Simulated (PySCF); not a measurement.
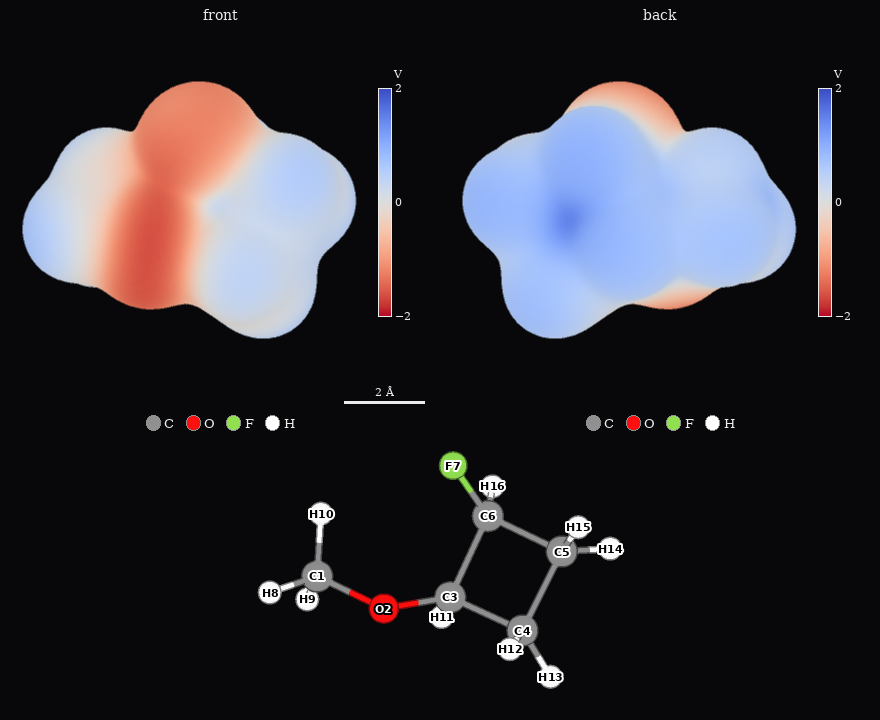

C5H9FO. The molecular electrostatic potential painted on the density surface at 0.002 e/bohr³, seen from the front and from behind; red is negative and blue positive. The bare structure is drawn below in the same view.

Geometry: GFN2-xTB.

All numbers below come from PySCF, B3LYP/pcSseg-1, SCF density, in a benzene solvent model, non-relativistic.

Input

```
{"job": {"xc": "B3LYP", "basis": "pcSseg-1", "solvent": "benzene", "kind": "nmr", "pop": true}, "charge": 0, "multiplicity": 1}
C      2.278067     0.071696    -0.669603
O      0.968035    -0.299710    -1.029725
C      0.118774    -0.507176     0.055011
C     -1.315766    -0.862204    -0.371552
C     -1.862104     0.313664     0.455423
C     -0.431146     0.748852     0.794713
F     -0.075843     1.939729     0.215406
H      2.842227     0.134752    -1.597531
H      2.732463    -0.681782    -0.013343
H      2.297689     1.042938    -0.166012
H      0.565148    -1.220511     0.766139
H     -1.443404    -0.739933    -1.443456
H     -1.653727    -1.850324    -0.072200
H     -2.445520     0.024820     1.325916
H     -2.407267     1.060292    -0.115995
H     -0.175225     0.833842     1.855397
```

Run with:

```sh
OMP_NUM_THREADS=1 python ens_run.py task.json out
```

### Which sites attract a positive test charge, and which a negative one?

A positive charge is drawn to the negative regions and a negative charge to the positive ones. The most negative region (about −1.6 V) lies over O2, the most positive (about +1.3 V) over C3, C4, C5 and C6. O2 is a likely acceptor of a hydrogen bond.

### How polar is the molecule by this calculation?

Its dipole moment is 2.25 D.

Time and hardware: the B3LYP/pcSseg-1 NMR shielding run behind this (16 atoms in its input) needed 22 s on one thread of AMD EPYC 9R45, with a peak memory of 0.87 GiB. The host was shared, so the time is rough.
